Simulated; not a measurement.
## Run report: O3, geometry relaxation

- system: O3, SMILES O=[O+][O-]
- method: r2SCAN/def2-SVP, RKS

The geometry comes from this level: PBE0-D4/def2-TZVP. Figures and captions count atoms from 1; the log counts them from 0 in places.

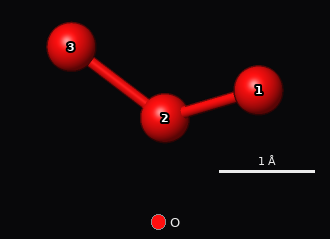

**Figure 1.** The starting structure (ball-and-stick view, seen at a tilt; atoms are numbered from 1 in the order of the input). Bond lengths as drawn: O–O 1.24 Å.

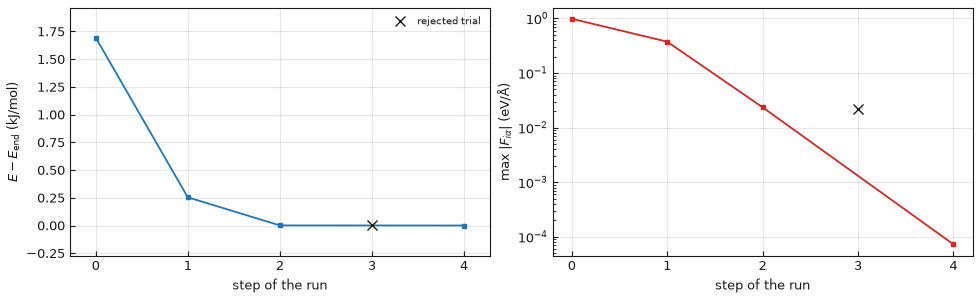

**Figure 2.** Progress of the relaxation, step by step (the first geometry is step 0 here and step 1 in the log). The largest moves after the best rigid fit, 0.014 Å, are those of O1 and O3. Distances before and after: O1–O2 1.238 → 1.255 Å. The energy falls by 1.70 kJ/mol in 4 geometry steps. The largest force component goes from 0.98 to under 0.0001 eV/Å. The line search rejected the trial step at point 3 (counted from 0) and went back. (Atoms are counted from 1 in the order of the input.)

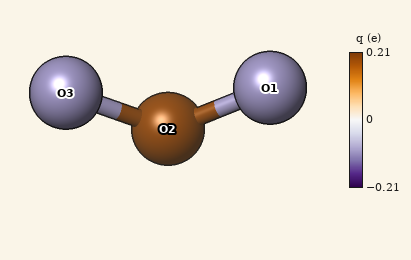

**Figure 3.** Mulliken charges, as the colour of each atom (ball-and-stick view, seen at an oblique angle; atoms are numbered from 1 in the order of the input). By element: O −0.10 to +0.20 e.

The input that produced these results follows, with the program's output.

Input:
```yaml
crystal:
  periodic: [false, false, false]
  atoms:
    - {symbol: O, position_ang: [0.848700, -0.535900, 0.409500]}
    - {symbol: O, position_ang: [-0.228900, -0.317600, -0.159400]}
    - {symbol: O, position_ang: [-0.619800, 0.853500, -0.250100]}
basis:
  gaussian:
    orbitals: def2-SVP
hamiltonian:
  xc: r2scan
relax: {}
```

Launch command:
```bash
dft run job.yaml --threads 1 --pin off --max-ram 3480MiB --events-out events.jsonl --progress --plain --runs-dir runs
```

The program's output:
```
The last accepted step is kept in runs//last_step.txt (removed where the run ends without a failure and the disk answers)
Functional definition: r2SCAN
  name "r2SCAN"
  parameter k0 = 0.174
  parameter k1 = 0.065
  parameter a1 = 4.9479
  exchange = r2scan_x(k0 = k0, k1 = k1, a1 = a1)
  correlation = r2scan_c
429 factors; their error is unknown
mean field evaluation 1: about -6122.4774 eV, gradient 4.8e1 eV
mean field evaluation 2: about -6109.0560 eV, gradient 1.0e2 eV
mean field evaluation 4: about -6126.1424 eV, gradient 4.5e0 eV
mean field evaluation 8: about -6126.1670 eV, gradient 8.7e-2 eV
mean field -6126.16698260 eV, -225.1324841456 hartree, gradient 1.3e-5 eV, S^2 0.000000; 0 other end points of the search recorded, 0 dependent functions left out
the calculation of the forces begins
reference -6126.16698468 eV, -225.1324842219 hartree; 12, 12 occupied and 30, 30 virtual orbitals, 429 factors
relax step   1: F+E_penalty+E_count = -6126.16698260 eV  Δ(F+E_penalty+E_count) = +0.000e0 eV  max|allowed force component| = 9.841e-1 eV/Å  Δτ_max = 0.0000 Å  (26 SCF iters, accepted)
these checks for a lower state are left out or cut short: starts, cluster_reference, orbital_swaps, neighbouring_geometries, increment
429 factors; their error is unknown
mean field evaluation 16: about -6126.1920 eV, gradient 1.3e0 eV
mean field -6126.18191315 eV, -225.1330328329 hartree, gradient 2.1e-5 eV, S^2 0.000000; 0 other end points of the search recorded, 0 dependent functions left out
the calculation of the forces begins
reference -6126.18191523 eV, -225.1330329094 hartree; 12, 12 occupied and 30, 30 virtual orbitals, 429 factors
relax step   2: F+E_penalty+E_count = -6126.18191315 eV  Δ(F+E_penalty+E_count) = -1.493e-2 eV  max|allowed force component| = 3.746e-1 eV/Å  Δτ_max = 0.0091 Å  (29 SCF iters, accepted)
these checks for a lower state are left out or cut short: starts, cluster_reference, orbital_swaps, neighbouring_geometries, increment
429 factors; their error is unknown
mean field -6126.18454215 eV, -225.1331294469 hartree, gradient 2.1e-5 eV, S^2 0.000000; 0 other end points of the search recorded, 0 dependent functions left out
the calculation of the forces begins
reference -6126.18454423 eV, -225.1331295235 hartree; 12, 12 occupied and 30, 30 virtual orbitals, 429 factors
relax step   3: F+E_penalty+E_count = -6126.18454215 eV  Δ(F+E_penalty+E_count) = -2.629e-3 eV  max|allowed force component| = 2.357e-2 eV/Å  Δτ_max = 0.0051 Å  (28 SCF iters, accepted)
these checks for a lower state are left out or cut short: starts, cluster_reference, orbital_swaps, neighbouring_geometries, increment
429 factors; their error is unknown
mean field evaluation 32: about -6126.1987 eV, gradient 1.3e-1 eV
mean field -6126.18452784 eV, -225.1331289210 hartree, gradient 6.8e-6 eV, S^2 0.000000; 0 other end points of the search recorded, 0 dependent functions left out
the calculation of the forces begins
reference -6126.18452992 eV, -225.1331289976 hartree; 12, 12 occupied and 30, 30 virtual orbitals, 429 factors
relax step   4: F+E_penalty+E_count = -6126.18452784 eV  Δ(F+E_penalty+E_count) = +1.431e-5 eV  max|allowed force component| = 2.206e-2 eV/Å  Δτ_max = 0.0008 Å  (23 SCF iters, rejected (line search))
these checks for a lower state are left out or cut short: starts, cluster_reference, orbital_swaps, neighbouring_geometries, increment
429 factors; their error is unknown
mean field -6126.18455202 eV, -225.1331298097 hartree, gradient 5.2e-5 eV, S^2 0.000000; 0 other end points of the search recorded, 0 dependent functions left out
the calculation of the forces begins
reference -6126.18455410 eV, -225.1331298863 hartree; 12, 12 occupied and 30, 30 virtual orbitals, 429 factors
relax step   5: F+E_penalty+E_count = -6126.18455202 eV  Δ(F+E_penalty+E_count) = -9.873e-6 eV  max|allowed force component| = 7.265e-5 eV/Å  Δτ_max = 0.0004 Å  (20 SCF iters, accepted)
429 factors; their error is unknown
mean field -6126.18455202 eV, -225.1331298097 hartree, gradient 5.2e-5 eV, S^2 0.000000; 1 other end points of the search recorded, 0 dependent functions left out
the calculation of the forces begins
reference -6126.18455410 eV, -225.1331298863 hartree; 12, 12 occupied and 30, 30 virtual orbitals, 429 factors
Total energy: -6126.18455410 eV, -225.1331298863 hartree
Atom 0 at     0.860091    -0.542421     0.415067 Å, force     0.000023     0.000023     0.000015 eV/Å
Atom 1 at    -0.232547    -0.322664    -0.161940 Å, force    -0.000032    -0.000073    -0.000025 eV/Å
Atom 2 at    -0.627544     0.865085    -0.253127 Å, force     0.000009     0.000050     0.000010 eV/Å
Dipole moment:    -0.067983    -0.094327    -0.047342 e Å
```

Trajectory as extended XYZ (Å, eV, eV/Å), 5 frames, from step=1 to step=5:
```
3
Properties=species:S:1:pos:R:3:forces:R:3 step=1 energy=-6126.16698
O     0.8487   -0.5359    0.4095    0.9134  -0.2322   0.4772
O    -0.2289   -0.3176   -0.1594   -0.5416  -0.7519  -0.3772
O    -0.6198    0.8535   -0.2501   -0.3718   0.9841  -0.1000
3
Properties=species:S:1:pos:R:3:forces:R:3 step=2 energy=-6126.18191
O     0.8558   -0.5404    0.4129    0.3440  -0.0668   0.1819
O    -0.2308   -0.3202   -0.1607   -0.2216  -0.3077  -0.1543
O    -0.6250    0.8607   -0.2522   -0.1224   0.3746  -0.0276
3
Properties=species:S:1:pos:R:3:forces:R:3 step=3 energy=-6126.18454
O     0.8599   -0.5425    0.4150    0.0169   0.0038   0.0097
O    -0.2323   -0.3224   -0.1618   -0.0169  -0.0236  -0.0118
O    -0.6276    0.8649   -0.2532    0.0000   0.0198   0.0021
3
Properties=species:S:1:pos:R:3:forces:R:3 step=4 energy=-6126.18453 accepted=F
O     0.8597   -0.5418    0.4149    0.0217  -0.0209   0.0097
O    -0.2327   -0.3229   -0.1621    0.0003   0.0004   0.0002
O    -0.6269    0.8647   -0.2528   -0.0221   0.0205  -0.0099
3
Properties=species:S:1:pos:R:3:forces:R:3 step=5 energy=-6126.18455
O     0.8601   -0.5424    0.4151    0.0000   0.0000   0.0000
O    -0.2325   -0.3227   -0.1619    0.0000  -0.0001   0.0000
O    -0.6275    0.8651   -0.2531    0.0000   0.0001   0.0000
```

Results in brief:

| quantity | value |
| --- | --- |
| outcome | converged |
| total energy | −225.133130 hartree |
| basis functions | 42 |
| largest force | 0.000 eV/Å |
| SCF solution under orbital rotations | stable |
| dipole moment | 0.60 D |
| hardware | 1 thread of Arm Neoverse V2, 24 GiB of memory available, shared host |
| wall time | 5.4 s |
| peak memory | 0.088 GiB |
